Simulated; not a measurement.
# BaO: crystal structure

BaO, cubic, space group F4̄3m (No. 216); a = 5.861 Å. The picture shows the structure after relaxing cell and atoms with PBEsol.

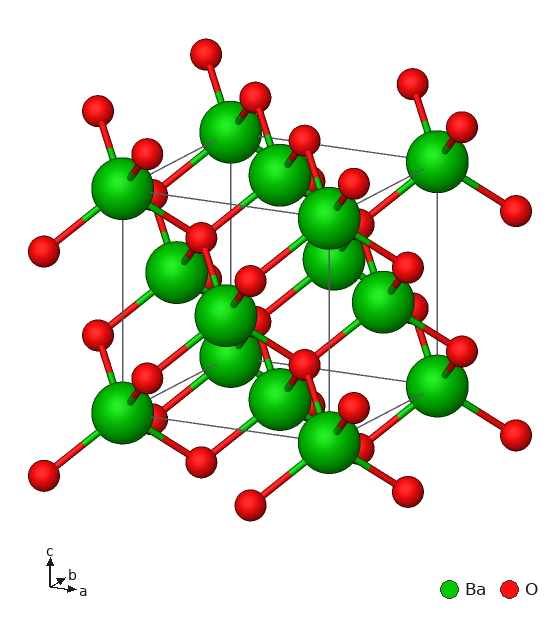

Thin lines mark the conventional cell. Atoms beyond the cell are drawn where they complete the neighbours of those inside.

Each Ba has four O neighbours, 2.54 Å away, at the corners of a regular tetrahedron. The BaO₄ tetrahedra share corners with one another. Each O is bound to four Ba. Taken together, the bonds run through the whole crystal in three dimensions.

The conventional cell holds 4 formula units in 201.4 Å³, which makes a density of 5.06 g/cm³. The structure was constructed for the calculation and doesn't come from an experiment.

Measured cost: 1.2 s on 4 threads of AMD EPYC 9R14 (Zen 4), shared host (cell relaxation, PBEsol, BaO, 2 atoms, k-mesh 8×8×8, cutoff 420 eV).
